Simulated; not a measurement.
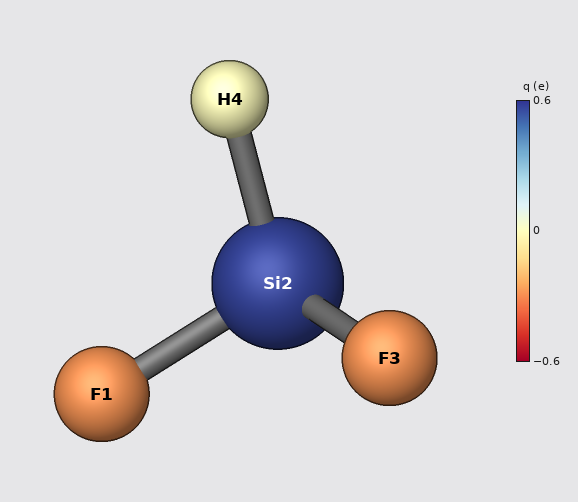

Atoms are coloured by their Mulliken charges. State: neutral, doublet. The geometry was computed by an optimisation with PBE0-D4/def2-TZVP. No frequency run is at hand to confirm it as a minimum. Level of theory: UKS PBE0-D4/def2-TZVP.

List the Mulliken charges.

| atom | value (e) |
| --- | --- |
| F1 | −0.28 |
| Si2 | 0.57 |
| F3 | −0.28 |
| H4 | −0.01 |

Mulliken values depend strongly on the basis set and can even reverse the polarity of a bond.

Run time: the PBE0-D4/def2-TZVP relaxation behind this (4 atoms in its input) took 18 s of wall time on 2 threads (processor not recorded). The program was a development build.
